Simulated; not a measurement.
# Scatterers in a As chain started as a strip of triangles

Wanted: T(E), conductance and thermopower of the chain with each of a few defects.

Calculated with an electronic-structure code; DFT PBE, plane waves, PAW; relaxation of a chain's period, in the first sound run; inputs show where later runs differ.

## Step 1: The starting structure

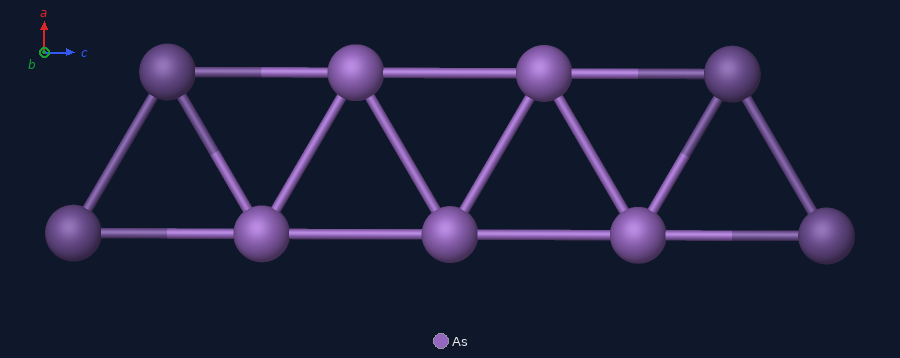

Start, viewed from the side, with the c axis across the page; arsenic purple. 1×1×2 cells are drawn. Some periodic images of atoms are drawn too.

The cell holds 2 atoms: 2 As. Cell: a = 9.000 Å, b = 7.500 Å, c = 2.329 Å, α = 90.0°, β = 90.0°, γ = 90.0°. Vacuum lies along a and b. The structure's axis is c.

## Step 2: Relaxing the period

Band widths follow the bond lengths, so the chain is relaxed first. The atoms and the third cell vector are free; the box across stays fixed as vacuum. Moments are seeded so that a magnetic state can form if it lies lower. A Fermi-Dirac smearing is set since the result may be a metal. The pressure printed is a third of the stress's trace over the whole box, vacuum included; only the stress along the axis is relaxed.

input.yaml reads:

```yaml
crystal:
  lattice:
    - [9.0, 0.0, 0.0]
    - [0.0, 7.5, 0.0]
    - [0.0, 0.0, 2.32883]
  atoms:
    - { symbol: As, position: [0.389462222, 0.5, 0.0], spin: 0.3 }
    - { symbol: As, position: [0.610537778, 0.5, 0.5], spin: 0.3 }
magnetization:
  spin_polarized: true
kpoints:
  mp_grid: { grid: [1, 1, 35] }
scf:
  occupations: { method: fermi_dirac, width: 0.05 }
hamiltonian:
  xc: pbe
relax:
  cell: { fix: [a, b, alpha, beta, gamma] }
  max_steps: 60
```

Started as:

```
> dft run input.yaml --threads 4 --pin off --max-ram 8192MiB --backend cpu --events-out ev --progress --plain --runs-dir out
```

Numbers of over 12 decimals in the logs are rounded to 6 here.

What it wrote:

```text
Engine: dft, aarch64-unknown-linux-gnu
Pseudopotentials: kind: paw
Pseudopotential: As, paw, valence charge 15, recommended cutoff 420 eV (normal), As.paw
Functional definition: PBE
  parameter kappa = 0.804
  parameter beta = 0.066725
  exchange = pbe_x(kappa = kappa, mu = beta*pi^2/3)
  correlation = pbe_c(beta = beta)
Crystal: 2 atoms, lattice volume = 157.196 Å³
Basis set: ecut = 420 eV, 3033 PW (Γ), exchange–correlation on 128×108×32 points (8 copies of the dense FFT grid, shifted against one another)
Bands: 20, of which v1, the nominal top of the filled ones, is band 15 counted from 1 (14 counted from 0)
Symmetry: 8 space group operations
Space group: Pmma (ITA 51), of the structure as read, at distance tolerance 5.4e-5 Å
Magnetic group: BNS 51.289 (UNI 387), of the structure as read, at distance tolerance 5.4e-5 Å
k-points: 18 of 35
Non-local potential: As, projectors of the file, l = 0: 2, l = 1: 2, l = 2: 3, l = 3: 1
PAW form: soft (Blöchl's): semilocal exchange-correlation on the pseudo side does not see the compensation charge
PAW one-centre angular grid: As, 590 points (default); XC on 64 Gauss nodes
Initial density: superposition of atomic densities (neutral atoms: chi_scale 0, normalization atom)
Starting moments: Σ|m| = 0.6 μB on 2 of 2 sites
Initial wavefunctions: pseudopotential atomic-orbital guess
Functional: x = pbe(κ = 0.804, μ = 0.219515), c = pbe(β = 0.066725)
iter 1 solved again at ethr=1.46e-3 eV; its pass at ethr=3.10e-3 eV (dr2=4.37e-1 eV) is discarded
SCF iter   1: F=—  HF=-9709.522969 eV  |F-HF|=—  |Δ(HF+E_count)|=         —  Δρ=1.36e-2 (↑1.36e-2 ↓1.36e-2)  dr2=4.53e-1  dr2_m=2.26e-1  M=0.018 μB ∫|m|=0.021 μB  β_m=0.30  ethr=1.46e-3  ⟨swp⟩=1.0  Hψ=4578  notcnv=0
preconditioner: auto → Resta (q_TF=auto, 2.070 Å⁻¹)  ε∞=1.8  [insulator: Δε(μ)=0.207 eV  Ē_g=9.793 eV  σ=0.050 eV  W_gap=0.76  n_scr=20 (ndim 8)  ℏωp=8.8 eV  f_vac=0.639  D(μ)=0.42/eV (n_scr^D=0)  ε∞_Penn≈1.8  vacuum switching on, ρ_ref=7.0e-3 e/Å³]
spin=Collinear: Resta preconditioning applied to the charge; magnetization (m = ρ↑ − ρ↓) channel mixes plain (no charge-response kernel on spin).
SCF iter   2: F=—  HF=-9709.443538 eV  |F-HF|=—  |Δ(HF+E_count)|=   7.94e-2  Δρ=9.64e-3 (↑9.64e-3 ↓9.28e-3)  dr2=1.51e-1  dr2_m=1.11e-1  M=0.023 μB ∫|m|=0.024 μB  β_m=0.30  ethr=1.46e-3  ⟨swp⟩=2.4  Hψ=1025  notcnv=0  defer=2
SCF iter   3: F=—  HF=-9709.419772 eV  |F-HF|=—  |Δ(HF+E_count)|=   2.38e-2  Δρ=6.54e-3 (↑6.54e-3 ↓6.13e-3)  dr2=1.88e-2  dr2_m=5.41e-2  M=0.040 μB ∫|m|=0.040 μB  β_m=0.30  ethr=5.04e-4  ⟨swp⟩=3.0  Hψ=1286  notcnv=0  defer=2
SCF iter   4: F=—  HF=-9709.424951 eV  |F-HF|=—  |Δ(HF+E_count)|=   5.18e-3  Δρ=4.53e-3 (↑4.27e-3 ↓4.53e-3)  dr2=1.41e-2  dr2_m=2.70e-2  M=0.026 μB ∫|m|=0.027 μB  β_m=0.30  ethr=6.27e-5  ⟨swp⟩=2.7  Hψ=1500  notcnv=0  defer=4
SCF iter   5: F=—  HF=-9709.423502 eV  |F-HF|=—  |Δ(HF+E_count)|=   1.45e-3  Δρ=3.08e-3 (↑3.04e-3 ↓3.08e-3)  dr2=1.52e-3  dr2_m=1.33e-2  M=0.025 μB ∫|m|=0.026 μB  β_m=0.30  ethr=4.69e-5  ⟨swp⟩=2.7  Hψ=1204  notcnv=0  defer=4
SCF iter   6: F=—  HF=-9709.424357 eV  |F-HF|=—  |Δ(HF+E_count)|=   8.55e-4  Δρ=2.16e-3 (↑2.14e-3 ↓2.16e-3)  dr2=2.89e-4  dr2_m=6.63e-3  M=0.019 μB ∫|m|=0.020 μB  β_m=0.30  ethr=5.05e-6  ⟨swp⟩=2.0  Hψ=1099  notcnv=0  defer=4
SCF iter   7: F=—  HF=-9709.424799 eV  |F-HF|=—  |Δ(HF+E_count)|=   4.42e-4  Δρ=1.52e-3 (↑1.51e-3 ↓1.52e-3)  dr2=1.67e-5  dr2_m=3.30e-3  M=0.016 μB ∫|m|=0.016 μB  β_m=0.30  ethr=9.63e-7  ⟨swp⟩=1.9  Hψ=865  notcnv=0  defer=4
Mixer restart at iter 7: flushing history
spin-set hold released at iteration 7 (site moments contracting): the magnetisation degrees of freedom join the quasi-Newton model from the next iteration; the mixer history was flushed
SCF iter   8: F=—  HF=-9709.425067 eV  |F-HF|=—  |Δ(HF+E_count)|=   2.68e-4  Δρ=1.07e-3 (↑1.07e-3 ↓1.07e-3)  dr2=3.40e-6  dr2_m=1.65e-3  M=0.013 μB ∫|m|=0.013 μB  β_m=0.65  ethr=5.55e-8  ⟨swp⟩=2.4  Hψ=1090  notcnv=0  defer=4
SCF iter   9: F=—  HF=-9709.425385 eV  |F-HF|=—  |Δ(HF+E_count)|=   3.18e-4  Δρ=5.73e-5 (↑4.55e-5 ↓5.73e-5)  dr2=5.37e-6  dr2_m=3.46e-6  M=0.003 μB ∫|m|=0.003 μB  β_m=0.66  ethr=1.13e-8  ⟨swp⟩=2.8  Hψ=1297  notcnv=0  defer=4
SCF iter  10: F=—  HF=-9709.425397 eV  |F-HF|=—  |Δ(HF+E_count)|=   1.23e-5  Δρ=3.22e-5 (↑3.22e-5 ↓2.66e-5)  dr2=1.11e-6  dr2_m=1.18e-6  M=0.002 μB ∫|m|=0.002 μB  β_m=0.71  ethr=1.13e-8  ⟨swp⟩=2.9  Hψ=1367  notcnv=0  defer=4
SCF iter  11: F=—  HF=-9709.425399 eV  |F-HF|=—  |Δ(HF+E_count)|=   1.44e-6  Δρ=1.61e-5 (↑1.45e-5 ↓1.61e-5)  dr2=1.13e-7  dr2_m=3.31e-7  M=0.001 μB ∫|m|=0.001 μB  β_m=0.86  ethr=3.69e-9  ⟨swp⟩=3.0  Hψ=1318  notcnv=0  defer=4
SCF iter  12: F=—  HF=-9709.425399 eV  |F-HF|=—  |Δ(HF+E_count)|=   5.69e-7  Δρ=7.64e-6 (↑6.65e-6 ↓7.64e-6)  dr2=2.80e-8  dr2_m=7.13e-8  M=0.000 μB ∫|m|=0.000 μB  β_m=0.79  ethr=3.33e-10  ⟨swp⟩=4.3  Hψ=2155  notcnv=0
SCF iter  13: F=—  HF=-9709.425399 eV  |F-HF|=—  |Δ(HF+E_count)|=   1.27e-7  Δρ=1.94e-6 (↑1.85e-6 ↓1.94e-6)  dr2=7.71e-10  dr2_m=5.11e-9  M=0.000 μB ∫|m|=0.000 μB  β_m=0.77  ethr=9.32e-11  ⟨swp⟩=4.0  Hψ=2105  notcnv=0
SCF iter  14: F=—  HF=-9709.425399 eV  |F-HF|=—  |Δ(HF+E_count)|=   1.15e-8  Δρ=2.56e-7 (↑2.52e-7 ↓2.56e-7)  dr2=9.94e-12  dr2_m=9.24e-11  M=0.000 μB ∫|m|=0.000 μB  β_m=0.88  ethr=2.57e-12  ⟨swp⟩=3.2  Hψ=1796  notcnv=0
SCF iter  15: F=-9709.425399 eV  HF=-9709.425399 eV  |F-HF|=1.82e-12  |Δ(HF+E_count)|=  2.95e-10  Δρ=2.45e-8 (↑2.45e-8 ↓2.43e-8)  dr2=2.35e-13  dr2_m=8.28e-13  M=0.000 μB ∫|m|=0.000 μB  ethr=1.00e-12  ⟨swp⟩=2.6  Hψ=1412  notcnv=0
WARN: the starting moments were not kept: the SCF closed with an absolute magnetisation of 1.9e-6 μB, where they sum to 0.6 μB in size (2 sites). That is at most 0.1 of that sum. Measured as dr2_m measures the in/out step, that magnetisation stands 4.1e-13 eV from none, at or under the dr2_threshold of 1.0e-7 eV: it is no larger than a step whose dr2_m would equal this threshold. The system may hold no moment; this S [...]
SCF 1 converged in 15 iterations: F = -9709.425399 eV  dr2 = 2.35e-13
  greatest PAW one-centre occupation: 0.999 electrons in one spin orbital (limit 2), on the As atom at site 1 (counted from 0), in its partial waves of l = 2
relax step   1: F+E_penalty+E_count = -9709.42539939 eV  Δ(F+E_penalty+E_count) = +0.000e0 eV  max|allowed force component| = 4.476e0 eV/Å  Δτ_max = 0.0000 Å  P = +7.959 GPa  Ω = 157.196 Å³  fix = [a, b, alpha, beta, gamma]  reactions: a +8.986, b +0.195 GPa  (15 SCF iters, dr2 threshold 1.00e-7 eV, accepted)
Crystal: 2 atoms, lattice volume = 164.885 Å³
[...]
the starting moments were not kept: the SCF closed with an absolute magnetisation of 1.2e-5 μB, where they sum to 0.6 μB in size (2 sites). That is at most 0.1 of that sum. Measured as dr2_m measures the in/out step, that magnetisation stands 1.4e-11 eV from none, at or under the dr2_threshold of 2.0e-7 eV: it is no larger than a step whose dr2_m would equal this threshold.
SCF 3 converged in 8 iterations: F = -9710.561387 eV  dr2 = 2.89e-11
relax step   3: F+E_penalty+E_count = -9710.56138658 eV  Δ(F+E_penalty+E_count) = -1.793e-1 eV  max|allowed force component| = 3.568e-1 eV/Å  Δτ_max = 0.0412 Å  P = +0.992 GPa  Ω = 169.517 Å³  energy of the carried Pulay correction = -5.256e-4 eV  fix = [a, b, alpha, beta, gamma]  reactions: a +0.605, b +0.220 GPa  (8 SCF iters, dr2 threshold 2.00e-7 eV, accepted)
[...]
relax step   4: F+E_penalty+E_count = -9710.59420813 eV  Δ(F+E_penalty+E_count) = -3.282e-2 eV  max|allowed force component| = 9.396e-2 eV/Å  Δτ_max = 0.0127 Å  P = +0.221 GPa  Ω = 172.706 Å³  energy of the carried Pulay correction = -6.553e-4 eV  fix = [a, b, alpha, beta, gamma]  reactions: a -0.364, b +0.220 GPa  (7 SCF iters, dr2 threshold 2.00e-7 eV, accepted)
[...]
relax step   5: F+E_penalty+E_count = -9710.59907385 eV  Δ(F+E_penalty+E_count) = -4.866e-3 eV  max|allowed force component| = 5.508e-2 eV/Å  Δτ_max = 0.0129 Å  P = -0.040 GPa  Ω = 175.108 Å³  energy of the carried Pulay correction = -7.514e-4 eV  fix = [a, b, alpha, beta, gamma]  reactions: a -0.049, b +0.216 GPa  (7 SCF iters, dr2 threshold 2.00e-7 eV, accepted)
[...]
relax step   6: F+E_penalty+E_count = -9710.59987251 eV  Δ(F+E_penalty+E_count) = -7.987e-4 eV  max|allowed force component| = 4.784e-3 eV/Å  Δτ_max = 0.0042 Å  P = +0.019 GPa  Ω = 174.456 Å³  energy of the carried Pulay correction = -7.254e-4 eV  fix = [a, b, alpha, beta, gamma]  reactions: a -0.173, b +0.217 GPa  (6 SCF iters, dr2 threshold 2.00e-7 eV, accepted)
[...]
relax step   7: F+E_penalty+E_count = -9710.60181725 eV  Δ(F+E_penalty+E_count) = -1.945e-3 eV  max|allowed force component| = 4.830e-3 eV/Å  Δτ_max = 0.0000 Å  P = +0.038 GPa  Ω = 174.456 Å³  fix = [a, b, alpha, beta, gamma]  reactions: a -0.168, b +0.223 GPa  stress off target by 5.86e-2 GPa on what of the cell is left free  SCF on the basis re-selected at this cell (its energy is not comparable with the rows above)  (6 SCF iters)
[...]
relax step   8: F+E_penalty+E_count = -9710.60183732 eV  Δ(F+E_penalty+E_count) = -2.006e-5 eV  max|allowed force component| = 1.487e-3 eV/Å  Δτ_max = 0.0005 Å  P = +0.023 GPa  Ω = 174.574 Å³  energy of the carried Pulay correction = -3.952e-6 eV  fix = [a, b, alpha, beta, gamma]  reactions: a -0.155, b +0.223 GPa  (5 SCF iters, dr2 threshold 8.57e-9 eV, accepted)
iter 1 solved again at ethr=1.33e-7 eV; its pass at ethr=3.10e-3 eV (dr2=3.99e-5 eV) is discarded
SCF iter   1: F=—  HF=-9710.601840 eV  |F-HF|=—  |Δ(HF+E_count)|=         —  Δρ=5.40e-7 (↑5.40e-7 ↓5.24e-7)  dr2=4.24e-10  dr2_m=8.24e-12  M=-0.000 μB ∫|m|=0.000 μB  β_m=0.30  ethr=1.33e-7  ⟨swp⟩=3.5  Hψ=5390  notcnv=0
eigensolver tolerance schedule: the retry pair's looser diagonalisation over-reported the residual by 94234.54 of it (diagonalisation noise at an unbounded share of the residual, at the tolerance the schedule requests for it); recorded, not acted on — ethr = c·dr2/N_el stays at c = 1.0e-1
preconditioner: auto → Resta (q_TF=auto, 2.034 Å⁻¹)  ε∞=1.9  [insulator: Δε(μ)=0.220 eV  Ē_g=9.388 eV  σ=0.050 eV  W_gap=0.80  n_scr=20 (ndim 8)  ℏωp=8.9 eV  f_vac=0.642  D(μ)=0.67/eV (n_scr^D=2)  ε∞_Penn≈1.9  vacuum switching on, ρ_ref=6.4e-3 e/Å³]
spin=Collinear: Resta preconditioning applied to the charge; magnetization (m = ρ↑ − ρ↓) channel mixes plain (no charge-response kernel on spin).
SCF iter   2: F=—  HF=-9710.601840 eV  |F-HF|=—  |Δ(HF+E_count)|=   1.47e-7  Δρ=3.52e-7 (↑3.47e-7 ↓3.52e-7)  dr2=1.46e-10  dr2_m=4.68e-12  M=-0.000 μB ∫|m|=0.000 μB  β_m=0.38  ethr=1.41e-12  ⟨swp⟩=4.7  Hψ=1899  notcnv=0
SCF iter   3: F=—  HF=-9710.601840 eV  |F-HF|=—  |Δ(HF+E_count)|=   2.75e-8  Δρ=2.04e-7 (↑2.04e-7 ↓2.01e-7)  dr2=4.10e-11  dr2_m=1.96e-12  M=-0.000 μB ∫|m|=0.000 μB  β_m=0.51  ethr=1.00e-12  ⟨swp⟩=2.6  Hψ=959  notcnv=0
SCF iter   4: F=-9710.601840 eV  HF=-9710.601840 eV  |F-HF|=1.39e-8  |Δ(HF+E_count)|=   7.82e-8  Δρ=5.60e-8 (↑5.60e-8 ↓5.25e-8)  dr2=5.30e-12  dr2_m=2.75e-13  M=-0.000 μB ∫|m|=0.000 μB  ethr=1.00e-12  ⟨swp⟩=8.1  Hψ=3329  notcnv=0
the starting moments were not kept: the SCF closed with an absolute magnetisation of 3.7e-7 μB, where they sum to 0.6 μB in size (2 sites). That is at most 0.1 of that sum. Measured as dr2_m measures the in/out step, that magnetisation stands 1.6e-14 eV from none, at or under the dr2_threshold of 2.0e-11 eV: it is no larger than a step whose dr2_m would equal this threshold.
SCF 9 converged in 4 iterations: F = -9710.601840 eV  dr2 = 5.30e-12
relax step   9: F+E_penalty+E_count = -9710.60184022 eV  Δ(F+E_penalty+E_count) = -2.902e-6 eV  max|allowed force component| = 1.484e-3 eV/Å  Δτ_max = 0.0000 Å  P = +0.023 GPa  Ω = 174.574 Å³  fix = [a, b, alpha, beta, gamma]  reactions: a -0.155, b +0.223 GPa  stress off target by 2.32e-3 GPa on what of the cell is left free  SCF on the basis re-selected at this cell (its energy is not comparable with the rows above)  (4 SCF iters)
basis re-selected at this cell: Δ(F+E_penalty+E_count) = -2.902e-6 eV, ΔP = -0.000 GPa vs the last step (what re-selecting the basis moved, of the pressure what is left beyond the Pulay correction that the steps carried, after the strain that the cell walked since its last selection, with what the two solves' SCF thresholds leave and, on support functions, any second-order correction that the steps lacked; it is no m [...]
SCF converged after 4 iterations
Magnetization: -0.0000 μB (15.0000 up, 15.0000 down)
Absolute magnetization: 0.0000 μB (∫|ρ↑−ρ↓|, with the PAW one-centre terms)
Spin contamination: 0.0000 ħ² per cell (⟨S²⟩ above its minimum at these occupations)
Per-site moments (μB) at R_I (Å): [(-2.6171412088072397e-8, 1.066839), (-2.617141217216275e-8, 1.066839)]
Free energy (F): -9710.601840 eV
Harris-Foulkes:  -9710.601840 eV  (|F-HF|=1.39e-8)
Internal energy: -9710.594912 eV  (E = F + TS)
E sigma→0 (E₀):  -9710.598376 eV
Entropy (-TS):   -0.006928 eV (-3.464 meV/atom)
Fermi energy:    -0.887156 eV
--- Per-component energies (eV) ---
  E_band       = -803.645306
  E_kinetic    = 202.917328
  E_local      = -8624.192100  (includes V_loc(G=0)·N_el)
  E_nonlocal   = -1341.773398
  E_hartree    = 4324.198702
  E_xc         = -156.592741
  E_vxc        = -155.727324  (∫ρ·V_xc dr)
  E_paw        = -3668.694228  (= ΣΔE_a)
  E_vpaw       = 466.732739  (= ΣTr[D̂ρ^β])
  E_aug_tail   = 0.000017  (compensation charges beyond the density's cutoff)
  E_ewald      = -446.458493
  E_smearing   = -0.006928  (= −TS)
  E_closure    = -0.000000  (closes the sum)
  Σ components = -9710.601840   (vs F -9710.601840, Δ=0.00e0)
--- Forces (eV/Å), atoms counted from 1 ---
  atom   1  As    -0.00148422    -0.00000000    -0.00000000
  atom   2  As     0.00148422     0.00000000     0.00000000
  max |Σ_I F_I| component: 2.17e-19 eV/Å
--- Stress (GPa, compression-positive) ---
       -0.155102       0.000000      -0.000000
        0.000000       0.222993       0.000000
       -0.000000       0.000000       0.002322
  P = ⅓ Tr σ = 0.0234 GPa (0.234 kbar)
--- Relaxed structure (7 steps of the walk, 7 accepted, 2 SCFs on fresh bases) ---
  F+E_penalty+E_count = -9710.60184022 eV   max|allowed force component| = 1.484e-3 eV/Å   (the final SCF, on the basis selected at the relaxed cell)
  cell:  # Å, volume = 174.5737 Å³
    - [9.0, 0, 0]
    - [0, 7.5, 0]
    - [0, 0, 2.586277]
  atoms:
    - { symbol: As, position: [0.374393, 0.500000, 0] }
    - { symbol: As, position: [0.625607, 0.500000, 0.5] }
```

It took 16 s on 4 threads of Arm Neoverse V2, shared host; peak memory 0.5 GiB; 57 s of CPU time.

Relaxation path:

```tsv
step	energy less that of the first step (eV)	largest force component (eV/Å)	pressure (GPa)	volume (Å³)
1	0.0000	4.4763	7.96	157.20
2	-0.9567	1.4375	2.83	164.88
3	-1.1360	0.3568	0.99	169.52
4	-1.1688	0.0940	0.22	172.71
5	-1.1737	0.0551	-0.04	175.11
6	-1.1745	0.0048	0.02	174.46
7*	-1.1764	0.0048	0.04	174.46
8	-1.1764	0.0015	0.02	174.57
9*	-1.1764	0.0015	0.02	174.57
```

Relaxation steps marked * repeat the geometry before them on a plane-wave basis chosen anew for their cell, so energy and pressure can jump there.

Forces are held to the 8 operations that the run works with; a distortion that breaks them can't arise in this run.

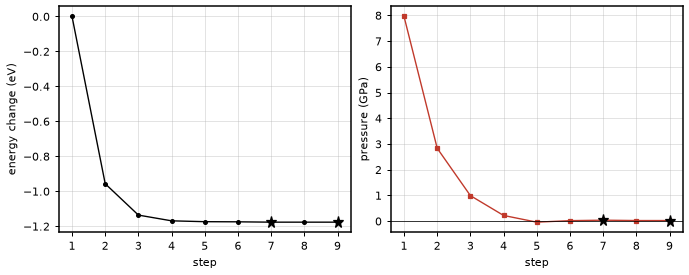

Energy and pressure along the relaxation. Stars mark steps on a basis chosen anew.

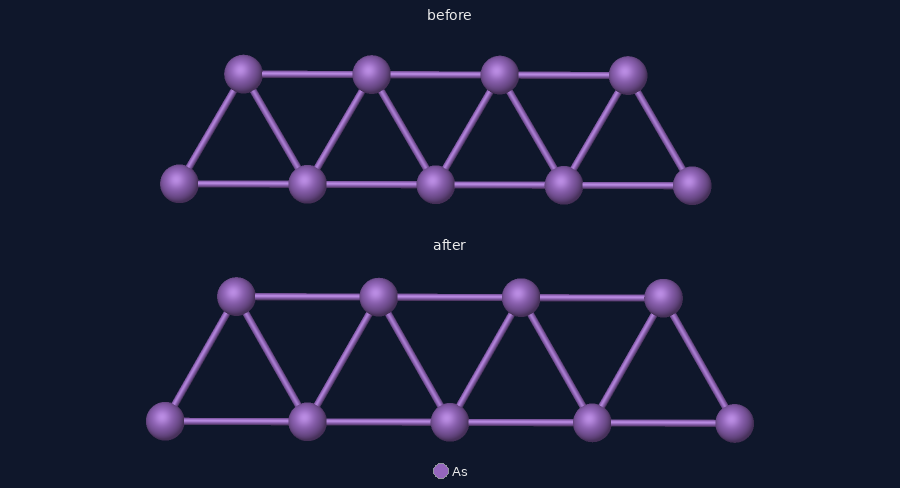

The structure before and after the relaxation, drawn at the same scale.

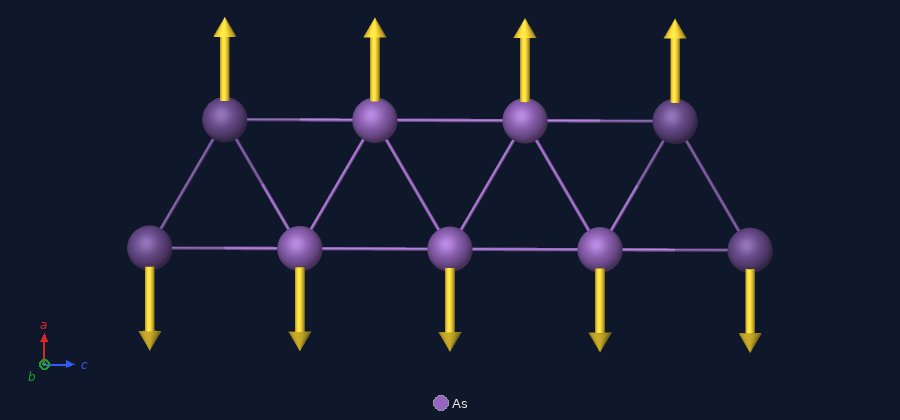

Displacements in the relaxation, exaggerated, measured against the changing cell; the longest in the cell stands for 0.14 Å. 1×1×2 cells are drawn. Some periodic images of atoms are drawn too.

```tsv
cell as run	before	after	change
c (Å)	2.329	2.586	+11.1 %
```

The atoms that moved most (Å, along periodic axes as changes of fractional coordinates times the final cell, across vacuum about the mean position):

```tsv
atom	dx	dy	dz	length
As1	-0.136	0.000	0.000	0.136
As2	0.136	0.000	0.000	0.136
```

The relaxed structure:

```cif
data_structure
_symmetry_space_group_name_H-M 'P 1'
_symmetry_Int_Tables_number 1
_cell_length_a 9.0000
_cell_length_b 7.5000
_cell_length_c 2.5863
_cell_angle_alpha 90.000
_cell_angle_beta 90.000
_cell_angle_gamma 90.000
_cell_volume 174.57
loop_
_atom_site_label
_atom_site_type_symbol
_atom_site_fract_x
_atom_site_fract_y
_atom_site_fract_z
_atom_site_occupancy
As1 As 0.37439 0.50000 0.00000 1
As2 As 0.62561 0.50000 0.50000 1
```

Numbers from this step:

- energy at zero smearing: -9710.5984 eV
- cell length along the wire: 2.586 Å

The cell's length comes to 2.586 Å with no moment.

(Continued in part 2 of 3.)

[Logs are printed without paths, hosts, clocks, repeated set-up lines and the standing remarks that a program may print on its own settings, such as how far it seeks lower states.]

[Hosts, paths, dates, database ids (printed as entryN), source tags and the programs' standing remarks are cut or masked in the printed files.]
